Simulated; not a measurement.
# Filling a hard-walled sphere of radius 4.41 bohr*, with a point charge of +2 at the centre, 13 to 19 electrons, part 2 of 2

a radial solver, non-relativistic spin-polarised Kohn-Sham, r2SCAN, spherically averaged shells. Earlier steps stand in the parts before.

## (6) Electron number 17

Next run: add 1d down. Settings:

```ini
kind = hard wall
xc = R2SCAN
radius = 4.41  # bohr
z = 2  # e
electrons = 17
background = 0  # e
configuration = 1s2 1p6 1d(up 5, down 2) 2s2
```

Main fields of the result record, rounded:

```text
status: converged
energy_total [hartree]: 36.8409048
energy_kinetic [hartree]: 14.57199
energy_external [hartree]: -17.2304
energy_hartree [hartree]: 45.87522
energy_xc [hartree]: -6.375903
energy_background [hartree]: 0.0
orbitals [level, occupation, hartree, mean radius in bohr]:
  - ["1s up", 1, 4.38458, 1.97759]
  - ["1p up", 3, 4.63695, 3.02376]
  - ["1d up", 5, 4.89234, 3.14213]
  - ["2s up", 1, 4.70787, 1.97846]
  - ["1s down", 1, 4.40385, 1.8163]
  - ["1p down", 3, 4.68424, 3.01022]
  - ["1d down", 2, 4.94543, 3.13561]
  - ["2s down", 1, 4.7349, 2.12622]
r2_mean [bohr^2]: 8.809222
mag [bohr magneton]: 3
err: 4.6e-07
```

Next run: add 1f up. Changed: configuration = 1s2 1p6 1d(up 5, down 1) 2s2 1f(up 1, down 0).

Result:

```text
status: converged
energy_total [hartree]: 37.1134964
energy_kinetic [hartree]: 14.94815
energy_external [hartree]: -17.21753
energy_hartree [hartree]: 45.81578
energy_xc [hartree]: -6.432897
energy_background [hartree]: 0.0
orbitals [level, occupation, hartree, mean radius in bohr]:
  - ["1s up", 1, 4.37314, 2.0132]
  - ["1p up", 3, 4.61979, 3.02788]
  - ["1d up", 5, 4.87423, 3.14388]
  - ["2s up", 1, 4.6945, 1.94649]
  - ["1f up", 1, 5.21762, 3.23329]
  - ["1s down", 1, 4.40287, 1.74223]
  - ["1p down", 3, 4.70003, 2.99782]
  - ["1d down", 1, 4.96566, 3.12921]
  - ["2s down", 1, 4.74387, 2.18915]
r2_mean [bohr^2]: 8.833261
mag [bohr magneton]: 5
err: 6.3e-07
```

Next run: add 1f down. Changed: configuration = 1s2 1p6 1d(up 5, down 1) 2s2 1f(up 0, down 1).

Result:

```text
status: converged
energy_total [hartree]: 37.1915994
energy_kinetic [hartree]: 14.94893
energy_external [hartree]: -17.21167
energy_hartree [hartree]: 45.80672
energy_xc [hartree]: -6.352387
energy_background [hartree]: 0.0
orbitals [level, occupation, hartree, mean radius in bohr]:
  - ["1s up", 1, 4.37724, 1.95348]
  - ["1p up", 3, 4.63382, 3.01893]
  - ["1d up", 5, 4.89019, 3.13935]
  - ["2s up", 1, 4.70261, 1.99741]
  - ["1s down", 1, 4.39815, 1.79829]
  - ["1p down", 3, 4.67983, 3.01443]
  - ["1d down", 1, 4.94021, 3.13761]
  - ["2s down", 1, 4.726, 2.14761]
  - ["1f down", 1, 5.28994, 3.22971]
r2_mean [bohr^2]: 8.83643
mag [bohr magneton]: 3
err: 6.7e-07
```

Next run: move 1d up to 1d down. Changed: configuration = 1s2 1p6 1d(up 4, down 3) 2s2.

Result:

```text
status: converged
energy_total [hartree]: 36.8760157
energy_kinetic [hartree]: 14.57209
energy_external [hartree]: -17.22919
energy_hartree [hartree]: 45.87321
energy_xc [hartree]: -6.34009
energy_background [hartree]: 0.0
orbitals [level, occupation, hartree, mean radius in bohr]:
  - ["1s up", 1, 4.39098, 1.92488]
  - ["1p up", 3, 4.65158, 3.02008]
  - ["1d up", 4, 4.90828, 3.14049]
  - ["2s up", 1, 4.71548, 2.02731]
  - ["1s down", 1, 4.39738, 1.87164]
  - ["1p down", 3, 4.66712, 3.01576]
  - ["1d down", 3, 4.92571, 3.13839]
  - ["2s down", 1, 4.72429, 2.07616]
r2_mean [bohr^2]: 8.809916
mag [bohr magneton]: 1
err: 8.9e-07
```

| candidate | configuration | above the lowest (hartree*) |
| --- | --- | --- |
| add 1d down | 1s2 1p6 1d(up 5, down 2) 2s2 | lowest |
| add 1f up | 1s2 1p6 1d(up 5, down 1) 2s2 1f(up 1, down 0) | 0.273 |
| add 1f down | 1s2 1p6 1d(up 5, down 1) 2s2 1f(up 0, down 1) | 0.351 |
| move 1d up to 1d down | 1s2 1p6 1d(up 4, down 3) 2s2 | 0.0351 |

Lowest: 1s2 1p6 1d(up 5, down 2) 2s2.

## (7) 18 electrons

Next run: add 1d down. Settings:

```ini
kind = hard wall
xc = R2SCAN
radius = 4.41  # bohr
z = 2  # e
electrons = 18
background = 0  # e
configuration = 1s2 1p6 1d(up 5, down 3) 2s2
```

Main fields of the result record, rounded:

```text
status: converged
energy_total [hartree]: 41.9180804
energy_kinetic [hartree]: 15.63533
energy_external [hartree]: -17.81917
energy_hartree [hartree]: 50.90964
energy_xc [hartree]: -6.807727
energy_background [hartree]: 0.0
orbitals [level, occupation, hartree, mean radius in bohr]:
  - ["1s up", 1, 4.67882, 2.02388]
  - ["1p up", 3, 4.92297, 3.03848]
  - ["1d up", 5, 5.17566, 3.15342]
  - ["2s up", 1, 4.99682, 1.94533]
  - ["1s down", 1, 4.69242, 1.91817]
  - ["1p down", 3, 4.95296, 3.03106]
  - ["1d down", 3, 5.20899, 3.14975]
  - ["2s down", 1, 5.01258, 2.04293]
r2_mean [bohr^2]: 8.959558
mag [bohr magneton]: 2
err: 2.9e-07
```

Next run: add 1f up. Changed: configuration = 1s2 1p6 1d(up 5, down 2) 2s2 1f(up 1, down 0).

Result:

```text
status: converged
energy_total [hartree]: 42.2091255
energy_kinetic [hartree]: 16.00997
energy_external [hartree]: -17.80538
energy_hartree [hartree]: 50.84769
energy_xc [hartree]: -6.84315
energy_background [hartree]: 0.0
orbitals [level, occupation, hartree, mean radius in bohr]:
  - ["1s up", 1, 4.66716, 2.05777]
  - ["1p up", 3, 4.90605, 3.04235]
  - ["1d up", 5, 5.1577, 3.15516]
  - ["2s up", 1, 4.98366, 1.91507]
  - ["1f up", 1, 5.49824, 3.24256]
  - ["1s down", 1, 4.69236, 1.84411]
  - ["1p down", 3, 4.96665, 3.02163]
  - ["1d down", 2, 5.22612, 3.14459]
  - ["2s down", 1, 5.01822, 2.10753]
r2_mean [bohr^2]: 8.982453
mag [bohr magneton]: 4
err: 5.2e-07
```

Next run: add 1f down. Changed: configuration = 1s2 1p6 1d(up 5, down 2) 2s2 1f(up 0, down 1).

Result:

```text
status: converged
energy_total [hartree]: 42.263904
energy_kinetic [hartree]: 16.00975
energy_external [hartree]: -17.80198
energy_hartree [hartree]: 50.84306
energy_xc [hartree]: -6.786934
energy_background [hartree]: 0.0
orbitals [level, occupation, hartree, mean radius in bohr]:
  - ["1s up", 1, 4.67211, 2.00127]
  - ["1p up", 3, 4.91998, 3.0341]
  - ["1d up", 5, 5.17356, 3.15085]
  - ["2s up", 1, 4.99177, 1.96325]
  - ["1s down", 1, 4.68714, 1.90053]
  - ["1p down", 3, 4.94912, 3.03402]
  - ["1d down", 2, 5.20461, 3.15122]
  - ["2s down", 1, 5.00464, 2.06299]
  - ["1f down", 1, 5.54941, 3.24019]
r2_mean [bohr^2]: 8.983892
mag [bohr magneton]: 2
err: 4.6e-07
```

Next run: move 1d up to 1d down. Changed: configuration = 1s2 1p6 1d(up 4, down 4) 2s2.

Result:

```text
status: converged
energy_total [hartree]: 41.9346945
energy_kinetic [hartree]: 15.63521
energy_external [hartree]: -17.81872
energy_hartree [hartree]: 50.909
energy_xc [hartree]: -6.790798
energy_background [hartree]: 0.0
orbitals [level, occupation, hartree, mean radius in bohr]:
  - ["1s up", 1, 4.6856, 1.97201]
  - ["1p up", 3, 4.93744, 3.0351]
  - ["1d up", 4, 5.19154, 3.15181]
  - ["2s up", 1, 5.00412, 1.99344]
  - ["1s down", 1, 4.6856, 1.97201]
  - ["1p down", 3, 4.93744, 3.0351]
  - ["1d down", 4, 5.19154, 3.15181]
  - ["2s down", 1, 5.00412, 1.99344]
r2_mean [bohr^2]: 8.959748
mag [bohr magneton]: 0
err: 8.4e-07
```

| candidate | configuration | above the lowest (hartree*) |
| --- | --- | --- |
| add 1d down | 1s2 1p6 1d(up 5, down 3) 2s2 | lowest |
| add 1f up | 1s2 1p6 1d(up 5, down 2) 2s2 1f(up 1, down 0) | 0.291 |
| add 1f down | 1s2 1p6 1d(up 5, down 2) 2s2 1f(up 0, down 1) | 0.346 |
| move 1d up to 1d down | 1s2 1p6 1d(up 4, down 4) 2s2 | 0.0166 |

Kept: 1s2 1p6 1d(up 5, down 3) 2s2.

From the same record, its empty bound levels (hartree) and its density (bohr, e/bohr³):

```text
empty: [["1f up", 5.5169], ["2p up", 6.1226], ["1g up", 5.9406], ["1f down", 5.5539], ["2p down", 6.1413], ["1g down", 5.9816]]
r: [0.1197, 0.3395, 0.5593, 0.7791, 0.9989, 1.219, 1.438, 1.658, 1.878, 2.098, 2.318, 2.537, 2.757, 2.977, 3.197, 3.417, 3.636, 3.856, 4.076, 4.296]
n: [2.414, 1.037, 0.4656, 0.2189, 0.109, 0.0599, 0.03994, 0.03499, 0.03854, 0.04738, 0.059, 0.07123, 0.08158, 0.08718, 0.08532, 0.07436, 0.05543, 0.03268, 0.0127, 0.001476]
```

## (8) Electron number 19

Next run: add 1d down. Settings:

```ini
kind = hard wall
xc = R2SCAN
radius = 4.41  # bohr
z = 2  # e
electrons = 19
background = 0  # e
configuration = 1s2 1p6 1d(up 5, down 4) 2s2
```

Main fields of the result record, rounded:

```text
status: converged
energy_total [hartree]: 47.2596078
energy_kinetic [hartree]: 16.71506
energy_external [hartree]: -18.40635
energy_hartree [hartree]: 56.21135
energy_xc [hartree]: -7.260452
energy_background [hartree]: 0.0
orbitals [level, occupation, hartree, mean radius in bohr]:
  - ["1s up", 1, 4.97175, 2.07226]
  - ["1p up", 3, 5.20791, 3.05282]
  - ["1d up", 5, 5.45809, 3.16434]
  - ["2s up", 1, 5.28504, 1.90975]
  - ["1s down", 1, 4.97886, 2.02062]
  - ["1p down", 3, 5.22229, 3.04965]
  - ["1d down", 4, 5.47394, 3.16274]
  - ["2s down", 1, 5.29202, 1.95769]
r2_mean [bohr^2]: 9.098371
mag [bohr magneton]: 1
err: 9.9e-07
```

Next run: add 1f up. Changed: configuration = 1s2 1p6 1d(up 5, down 3) 2s2 1f(up 1, down 0).

Result:

```text
status: converged
energy_total [hartree]: 47.566678
energy_kinetic [hartree]: 17.08766
energy_external [hartree]: -18.39223
energy_hartree [hartree]: 56.14833
energy_xc [hartree]: -7.277077
energy_background [hartree]: 0.0
orbitals [level, occupation, hartree, mean radius in bohr]:
  - ["1s up", 1, 4.96002, 2.10551]
  - ["1p up", 3, 5.19121, 3.05655]
  - ["1d up", 5, 5.44025, 3.16609]
  - ["2s up", 1, 5.2722, 1.88018]
  - ["1f up", 1, 5.77822, 3.25147]
  - ["1s down", 1, 4.97965, 1.94759]
  - ["1p down", 3, 5.23464, 3.04194]
  - ["1d down", 3, 5.48903, 3.1584]
  - ["2s down", 1, 5.29553, 2.0224]
r2_mean [bohr^2]: 9.119781
mag [bohr magneton]: 3
err: 3.8e-07
```

Next run: add 1f down. Changed: configuration = 1s2 1p6 1d(up 5, down 3) 2s2 1f(up 0, down 1).

Result:

```text
status: converged
energy_total [hartree]: 47.6012187
energy_kinetic [hartree]: 17.08719
energy_external [hartree]: -18.3904
energy_hartree [hartree]: 56.14613
energy_xc [hartree]: -7.241707
energy_background [hartree]: 0.0
orbitals [level, occupation, hartree, mean radius in bohr]:
  - ["1s up", 1, 4.96555, 2.05085]
  - ["1p up", 3, 5.20502, 3.04881]
  - ["1d up", 5, 5.456, 3.16195]
  - ["2s up", 1, 5.28014, 1.92688]
  - ["1s down", 1, 4.97398, 2.00375]
  - ["1p down", 3, 5.21882, 3.05177]
  - ["1d down", 3, 5.47014, 3.16381]
  - ["2s down", 1, 5.28469, 1.97622]
  - ["1f down", 1, 5.8107, 3.25004]
r2_mean [bohr^2]: 9.120384
mag [bohr magneton]: 1
err: 3.4e-07
```

| candidate | configuration | above the lowest (hartree*) |
| --- | --- | --- |
| add 1d down | 1s2 1p6 1d(up 5, down 4) 2s2 | lowest |
| add 1f up | 1s2 1p6 1d(up 5, down 3) 2s2 1f(up 1, down 0) | 0.307 |
| add 1f down | 1s2 1p6 1d(up 5, down 3) 2s2 1f(up 0, down 1) | 0.342 |

Kept: 1s2 1p6 1d(up 5, down 4) 2s2.

## (9) The series side by side

| N | configuration | unpaired | chemical potential (hartree*) | addition energy (hartree*) | rms radius (bohr*) |
| --- | --- | --- | --- | --- | --- |
| 13 | 1s2 1p6 1d(up 3, down 0) 2s2 | 3 | 3.648 | 0.269 | 2.84 |
| 14 | 1s2 1p6 1d(up 4, down 0) 2s2 | 4 | 3.918 | 0.270 | 2.88 |
| 15 | 1s2 1p6 1d(up 5, down 0) 2s2 | 5 | 4.188 | 0.367 | 2.91 |
| 16 | 1s2 1p6 1d(up 5, down 1) 2s2 | 4 | 4.555 | 0.260 | 2.94 |
| 17 | 1s2 1p6 1d(up 5, down 2) 2s2 | 3 | 4.815 | 0.263 | 2.97 |
| 18 | 1s2 1p6 1d(up 5, down 3) 2s2 | 2 | 5.077 | 0.264 | 2.99 |
| 19 | 1s2 1p6 1d(up 5, down 4) 2s2 | 1 | 5.342 | - | 3.02 |

Chemical potential E(N) - E(N-1); addition energy E(N+1) + E(N-1) - 2E(N).

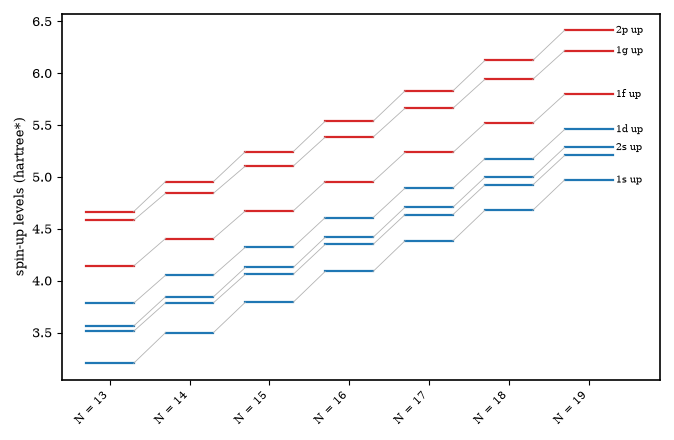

Spin-up levels of the kept configurations; wholly or partly filled blue, empty red.

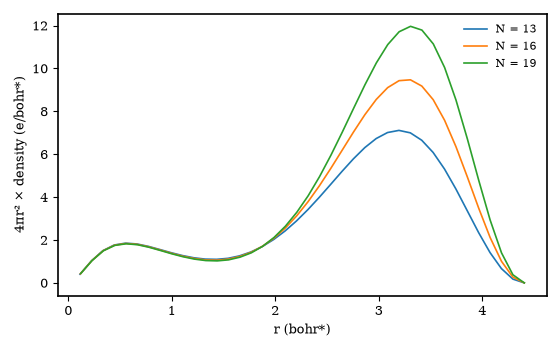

Radial distributions of the electrons.

## (10) Summary of results

What follows sums up all 2 parts.

| quantity | value |
| --- | --- |
| closed shells at N | none in this range |
| largest addition energy | 0.367 hartree* at N = 15 (of N = 13 to 18) |
| most unpaired electrons | 5 at N = 15 |
| configuration at N = 19 | 1s2 1p6 1d(up 5, down 4) 2s2 |

In words: No closed-shell configuration falls in this range; the second difference peaks at N = 15, where a shell is half full. The largest moment in range is 5, first at N = 15: exchange favours parallel spins in open shells. Spherical averaging forbids deformation, and the greedy search can miss a lower configuration.
